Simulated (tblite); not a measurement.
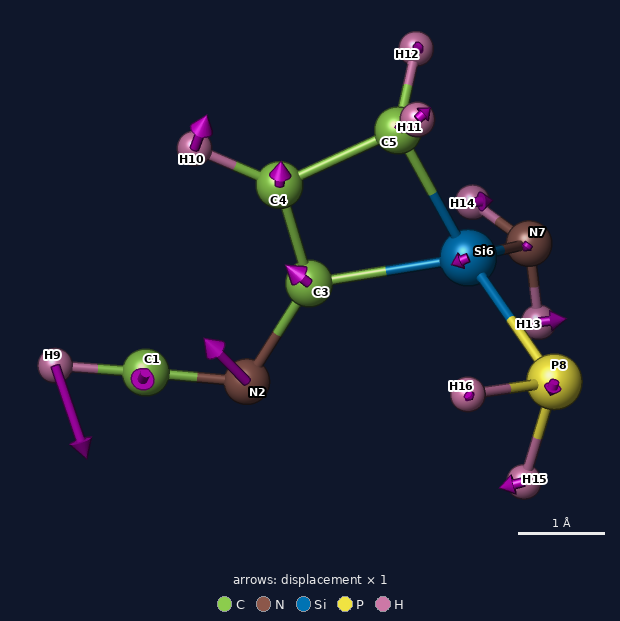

This is a relaxation of C$_{4}$H$_{8}$N$_{2}$PSi (multiplicity 2). The starting structure is drawn; purple arrows show the displacements, at their true length. The two geometries are superimposed by the best rigid fit.

The picture is a ball-and-stick view, seen at a tilt.

Method: GFN2-xTB geometry optimisation, gas phase in tblite 0.8.0. 

Atoms of which element are displaced furthest, and by how much?

Answer. Hydrogen: up to 1.18 Å, against 0.86 Å for nitrogen.

What happened in the run?

Answer. After 109 geometry steps the energy has fallen by 40.2 kcal/mol. H9 moves most after the best rigid fit: 1.18 Å. By element the largest moves are H 1.18 Å, N 0.86 Å, C 0.45 Å, Si 0.23 Å, P 0.21 Å. Some distances before and after: N2–C3 1.480 → 1.303 Å, Si6–P8 2.158 → 2.248 Å, C5–Si6 1.867 → 1.927 Å, C4–C5 1.552 → 1.499 Å. Among the angles between lasting bonds that change: N2–C1–H9 179.2° → 123.0°, C1–N2–C3 112.2° → 153.0°, Si6–N7–H14 108.7° → 120.9°. Among other motions, torsion angles change about N2–C3 by about 105°. The run took 0.76 s on 1 thread of Arm Neoverse V2 (shared host).
